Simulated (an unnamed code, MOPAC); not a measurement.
A small benchmark: atomisation enthalpy at 298 K

8 molecules holding Si, Ge, B, Al, Ga, P or As; the atomisation enthalpy at 298 K in kJ/mol, computed less measured. Shapes, held fixed at every level: PBE0-D4/def2-TZVP. Thermal terms are harmonic and unscaled (PBE0-D4/def2-TZVP); the spin-orbit lowering of the free atoms is taken from their spectra. Programs: unnamed code, MOPAC 23.2.5. Measured values: CRC Handbook of Chemistry and Physics, NIST-JANAF tables.

Levels: A = PM7; B = B2PLYP/def2-TZVPP; C = CCSD(T)/def2-SVP; D = CCSD(T)/CBS estimate.

```csv
molecule,from tabulated heats,A,B,C,D
BClF2 (SMILES FB(F)Cl),1736,+6,-11,-70,-5
BHF2 (SMILES FBF),1681,-20,-5,-65,-3
B(OH)O (oxoborinic acid),1847,-16,-20,-109,-19
PF3 (phosphorus trifluoride),1513,+38,-32,-237,-9
SiCl4 (silicon tetrachloride),1598,-75,-57,-189,0
SiH3Cl (chlorosilane),1367,-22,-22,-105,+5
Si(CH3)F3 (methyltrifluorosilane),3292,-8,-2,-216,+48
SiH3(SiH3) (disilane),2128,-20,-14,-121,+24
```

**Question.** Which level does best on this set, which worst, and which err to one side?

**Answer.** 
| level | kind | mean error | mean absolute error | worst case |
| --- | --- | --- | --- | --- |
| PM7 | semi-empirical | -14.6 | 25.6 | SiCl4 |
| B2PLYP/def2-TZVPP | double hybrid | -20.4 | 20.4 | SiCl4 |
| CCSD(T)/def2-SVP | coupled cluster or CI | -139.0 | 139.0 | PF3 |
| CCSD(T)/CBS estimate | coupled cluster or CI | +5.1 | 14.1 | Si(CH3)F3 |

On this set CCSD(T)/CBS estimate has the smallest mean absolute error and CCSD(T)/def2-SVP the largest. PM7 is too low in 6 of 8; B2PLYP/def2-TZVPP is too low in 8 of 8; CCSD(T)/def2-SVP is too low in 8 of 8. The heats of PF3, SiH3Cl come from older tables and can be uncertain by 10 kJ/mol or more. The tabulated values of BClF2, BHF2, B(OH)O, Si(CH3)F3, SiH3(SiH3) are in doubt (older tables, estimates, or at odds with other calculations) and kept here. Over the 3 molecules whose values aren't doubted the mean absolute errors are A 45.0; B 37.0; C 177.0; D 4.7. Correlated wave functions converge slowly with the basis. NDDO methods were fitted to heats of formation, often of these very molecules. The CBS estimate extrapolates MP2 from def2-TZVPP and def2-QZVPP and adds CCSD(T) − MP2 in the triple-zeta set or, for some species, extrapolates the CCSD(T) correlation energy itself, cores frozen. The set is small.

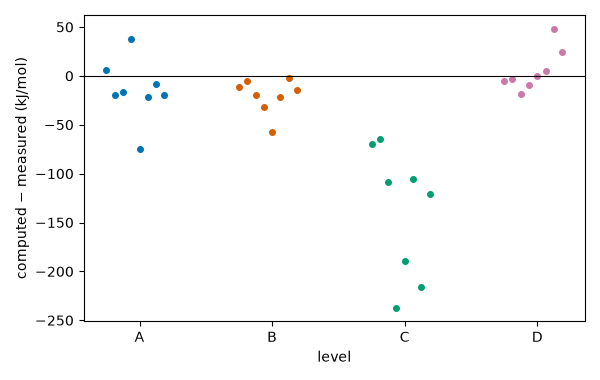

Errors of each level, one point a molecule.

Timing: 32 of the runs behind this (inputs of 4 to 8 atoms), on various Arm Neoverse processors (where recorded). Of these: CCSD(T)/def2-SVP single point in the unnamed code (8 runs), 0.4 to 2.7 s each on 2 threads; PBE0-D4/def2-TZVP vibrational analysis in the unnamed code (8 runs), 10 to 97 s each on 2 threads. The times give a sense of scale, and aren't a controlled comparison. Some hosts were shared, so the times are rough. The unnamed code was a development build.
